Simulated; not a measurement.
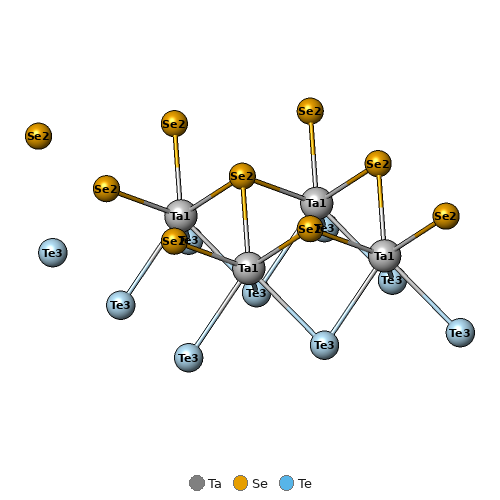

The system is Si on a two-dimensional sheet of TaTeSe of the 1H type (3 atoms of substrate and one adsorbate in a 1 × 1 cell); the picture shows it without the atoms that are moved over the map. Si is moved over the surface cell; relaxed at each place: the height of the adsorbate's atoms; substrate rigid; the origin of the map has the adsorbate above Se2. Places are given modulo a cell vector. The map is drawn in real space over the plane of the surface. The grid has 6 × 6 points; 10 points were computed and 26 follow by symmetry. All energies are given in eV relative to the lowest grid point. With one adsorbate in each 1 × 1 cell, its nearest image is 3.5 Å away, so neighbouring adsorbates interact. These are results of DFT PBE+D3(BJ), scalar-relativistic, plane waves, PAW, not measurements. Settings: cutoff 420 eV, k-mesh 9×9×1, gaussian smearing 0.1 eV, spin-polarised.

Range: position of Si4 along the first surface vector from 0.000 to 0.833; position of Si4 along the second surface vector from 0.000 to 0.833.

### What landscape does the calculation give?

The lowest grid point is at the top site over a surface Se atom, (0/6, 0/6) of the cell vectors. The highest grid point, a threefold hollow, (2/6, 4/6) of the cell vectors, lies 0.595 eV above the lowest. At the lowest point the adsorbate has 1 Se at 2.39 Å as nearest neighbours, at the highest 3 Se at 3.00 Å. Its relaxed height above the top atom is 2.39 Å at the lowest and 2.19 Å at the highest point.

| second ↓, first → | 0/6 | 1/6 | 2/6 | 3/6 | 4/6 | 5/6 |
| --- | --- | --- | --- | --- | --- | --- |
| 5/6 | 0.082 | 0.259 | 0.500 | 0.500 | 0.259 | 0.082 |
| 4/6 | 0.301 | 0.500 | 0.595 | 0.500 | 0.301 | 0.221 |
| 3/6 | 0.437 | 0.500 | 0.500 | 0.437 | 0.368 | 0.368 |
| 2/6 | 0.301 | 0.259 | 0.301 | 0.368 | 0.336 | 0.368 |
| 1/6 | 0.082 | 0.082 | 0.221 | 0.368 | 0.368 | 0.221 |
| 0/6 | 0.000 | 0.082 | 0.301 | 0.437 | 0.301 | 0.082 |

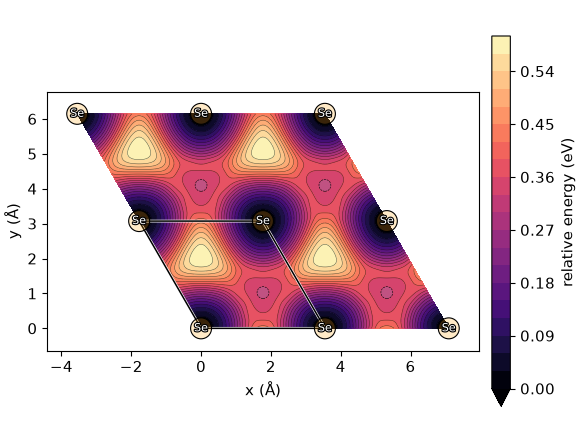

Drawn: filled contours, labelled circles for the atoms of the top layer and small ones for the second layer, the outline of one cell of the 2 × 2 shown. Between grid points the surface is interpolated.

Each point was launched as `dft run input.yaml --threads 1 --pin off --max-ram 3072MiB --backend cpu --events-out ev --progress --plain --runs-dir out`. Time for the 10 points that were run: 26 min on 1 thread of Arm Neoverse V2, with other jobs on the host.
